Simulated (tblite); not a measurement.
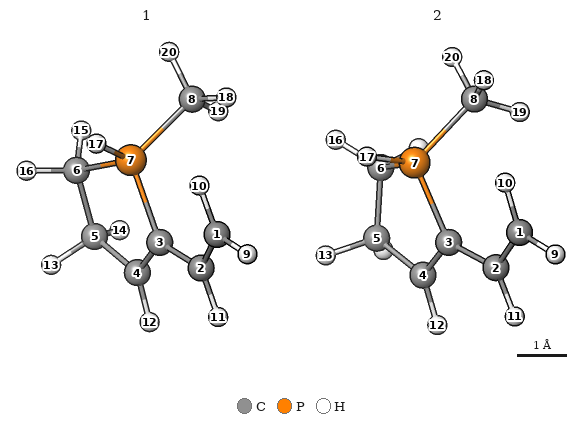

Two geometries of C$_{7}$H$_{12}$P (charge +1), drawn at one scale. One is the start of a relaxation, the other its converged end. The picture is a ball-and-stick view, seen from a free direction.

These are results of GFN2-xTB geometry optimisation, gas phase (tblite 0.8.0), not measurements. 

Question: Which geometry has the lower energy?

Answer: Structure 1 is the relaxed one. H15 moves most after the best rigid fit: 1.06 Å. By element the largest moves are H 1.06 Å, C 0.38 Å, P 0.16 Å. Among the contacts that change: C5–C6 1.468 → 1.545 Å, C4–C5 1.447 → 1.489 Å, C5–H13 1.129 → 1.092 Å, C5–H14 1.125 → 1.093 Å. Bond angles that change, for instance: C5–C6–H16 117.3° → 110.7°, C8–P7–H17 114.7° → 108.5°, C5–C4–H12 124.6° → 118.6°. Groups turn about C5–C6 by about 45°, C6–P7 by about 40°, C4–C5 by about 25°. After 158 geometry steps the energy has fallen by 12.1 kcal/mol. The run took 1.9 s on 1 thread of Intel(R) Xeon(R) Platinum 8259CL CPU @ 2.50GHz (shared host).
